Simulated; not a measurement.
# Atomic motion in the optical modes of ReS₂

A single layer of ReS₂ with a rectangular cell, 3.4 Å from its lowest to its highest nuclei, with a = 3.037 Å and b = 5.703 Å in the plane. Drawn are three of the zone-centre modes. The arrows give direction and relative size of each atom's displacement. Modes computed with PBE by linear response.

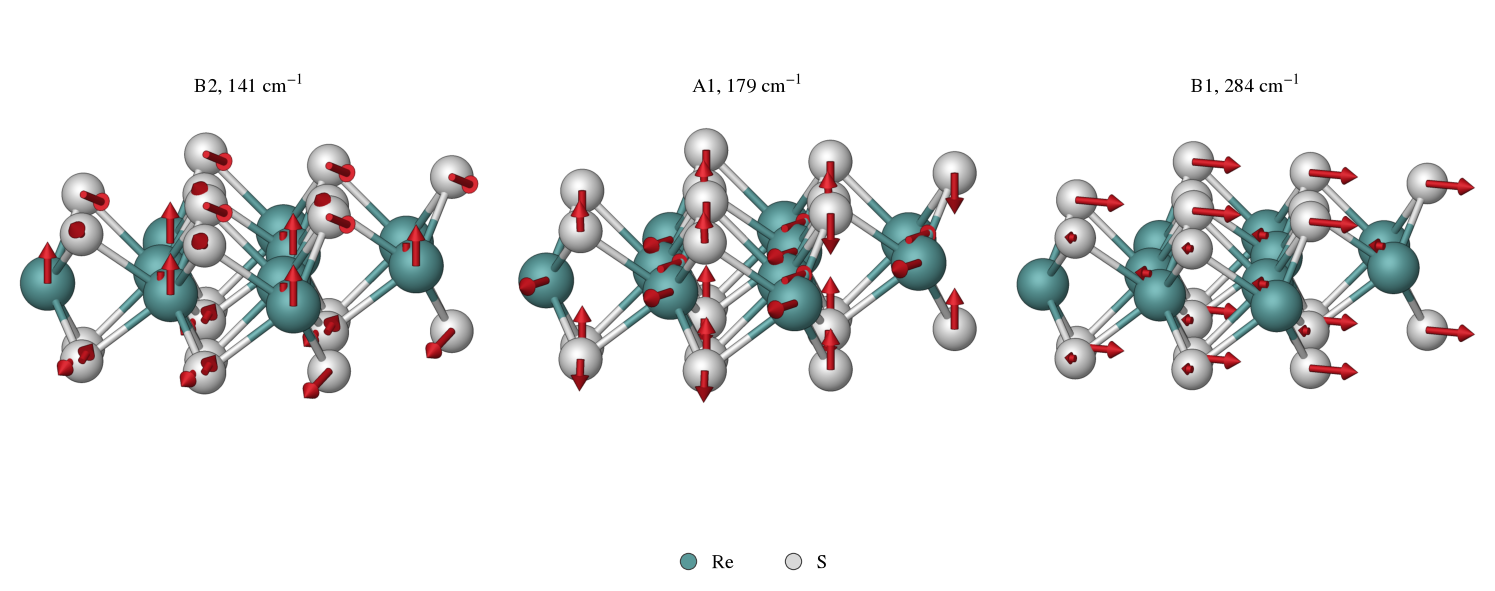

The B2 mode at 141 cm⁻¹: Re has 72 % of the kinetic energy. The A1 mode at 179 cm⁻¹: Re has 87 % of the kinetic energy. The B1 mode at 284 cm⁻¹: S has 76 % of the kinetic energy.

Measured cost: 2 min on 8 threads of Arm Neoverse V2, shared host (DFPT phonons, PBE, ReS2, 6 atoms, k-mesh 12×6×1, cutoff 420 eV).
